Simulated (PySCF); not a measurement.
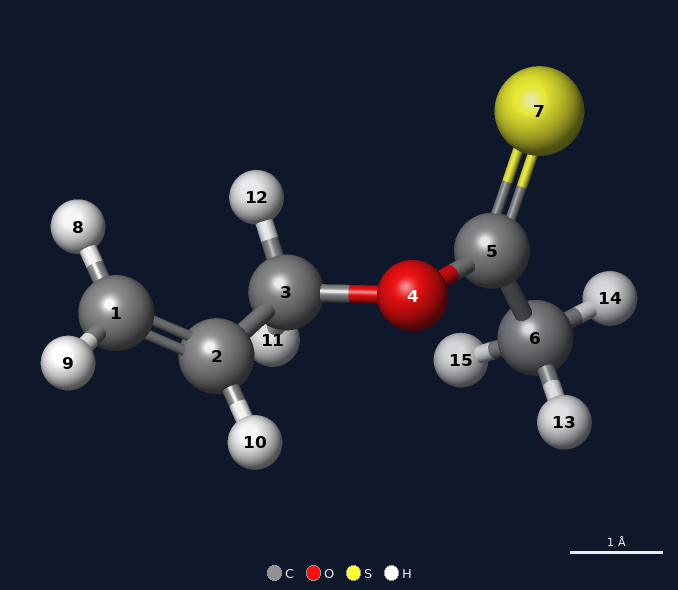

The atoms are numbered. Geometry: an image of a reaction path computed with GFN2-xTB, not a minimum.

Give these bond angles: C1–C2–C3, C1–C2–H10, C2–C1–H9, C2–C3–H12, C3–C2–H10, C3–O4–C5, O4–C3–H12, O4–C5–S7, C5–C6–H13, C5–C6–H14, C5–C6–H15, C6–C5–S7.

| angle | degrees |
| --- | --- |
| C1–C2–C3 | 124.1 |
| C1–C2–H10 | 121.5 |
| C2–C1–H9 | 121.6 |
| C2–C3–H12 | 111.3 |
| C3–C2–H10 | 114.4 |
| C3–O4–C5 | 117.0 |
| O4–C3–H12 | 109.6 |
| O4–C5–S7 | 120.7 |
| C5–C6–H13 | 109.5 |
| C5–C6–H14 | 110.5 |
| C5–C6–H15 | 110.0 |
| C6–C5–S7 | 123.0 |

Cost: the PBE0/pcSseg-1 NMR shielding run behind this (15 atoms in its input) took 14 s (wall time) on one thread of Intel Xeon 6975P-C, with a peak memory of 0.77 GiB. The host was shared with other jobs.
